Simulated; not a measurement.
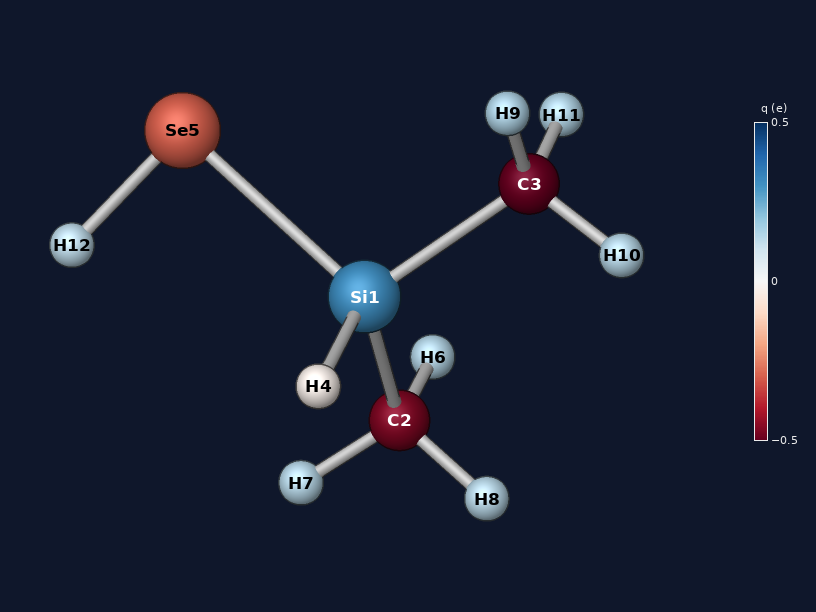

Atoms are coloured by their Mulliken charges. The geometry was computed by an optimisation with PBE0-D4/def2-TZVP. Method: RKS PBE0-D4/def2-TZVP.

### Which atom carries the highest charge (most positive or least negative)?

Si1 (0.31 e).

### And the lowest?

C3 (−0.50 e).

List the Mulliken charges.

```tsv
atom	value (e)
Si1	0.31
C2	−0.47
C3	−0.50
H4	−0.02
Se5	−0.30
H6	0.14
H7	0.14
H8	0.14
H9	0.15
H10	0.14
H11	0.15
H12	0.13
```

Mulliken values depend strongly on the basis set and can even reverse the polarity of a bond.

Time and hardware: the PBE0-D4/def2-TZVP vibrational analysis behind this (12 atoms in its input) took 55 s of wall time on 8 threads of Intel Xeon 6975P-C. The host was shared, and the program was a development build.
